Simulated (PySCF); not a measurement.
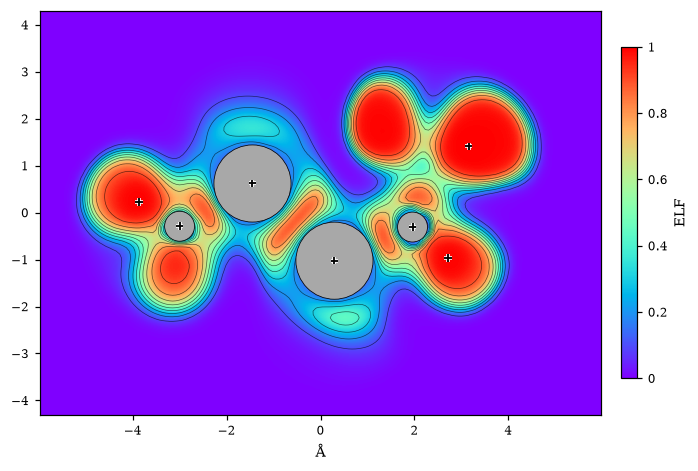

The ELF on a plane through atoms (crosses mark nuclei in the plane; grey discs cover the cores).

Method: CAM-B3LYP/def2-SVPD, SCF density, gas phase in PySCF.

Candidates:
A. C$_{8}$H$_{10}$O (SMILES COc1ccc(C)cc1)
B. CH$_{9}$FGe$_{2}$N$_{2}$
C. C$_{2}$H$_{5}$NO (SMILES C/C=N\O)

### Which candidate gave the map?

Candidate B: CH$_{9}$FGe$_{2}$N$_{2}$ on the plane of atoms N2, Ge3 and Ge5, which holds N, Ge and H. Ge–N (1.81 Å): the ELF peaks at about 0.90 in the valence shell of N, 0.6 Å from its nucleus, and is about 0.45 at the midpoint. Ge–Ge (2.40 Å): the ELF peaks at about 0.90 between the atoms: a shared electron pair.

Timing: 3 timed runs behind this (TDDFT CAM-B3LYP/def2-SVPD; inputs of 9 to 19 atoms) took 9 s to 1.7 min of wall time each, on one thread of various AMD EPYC and Intel Xeon processors. The hosts were shared with other jobs.
